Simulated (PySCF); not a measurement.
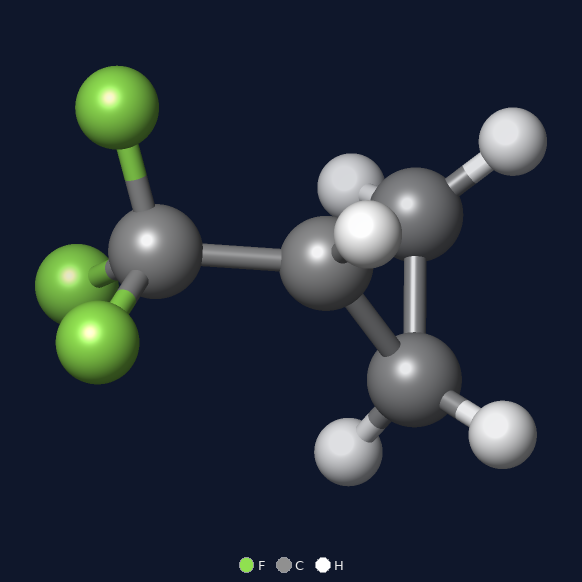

Ball-and-stick drawing of a structure.

Geometry: a frame of a GFN2-xTB molecular-dynamics simulation, not a minimum.

Question: What is the molecular formula?

Answer: C₄H₅F₃, 12 atoms: 4 carbon, 5 hydrogen and 3 fluorine.

Question: Describe its rings.

Answer: Independent rings (smallest set): 1 of 3 members.

Question: Count the bonded pairs by element.

Answer: 5 C–H, 4 C–C, 3 C–F.

Question: What is its SMILES?

Answer: FC(F)(F)C1CC1

Question: Name some functional groups or characteristic bonds that it holds.

Answer: Among them: C–F bond.

Cost: the PBE0/pcSseg-1 NMR shielding run behind this (12 atoms in its input) needed 11 s of wall time on one thread of Intel Xeon Platinum 8559C, with a peak memory of 0.72 GiB. The host was shared, so the time is rough.
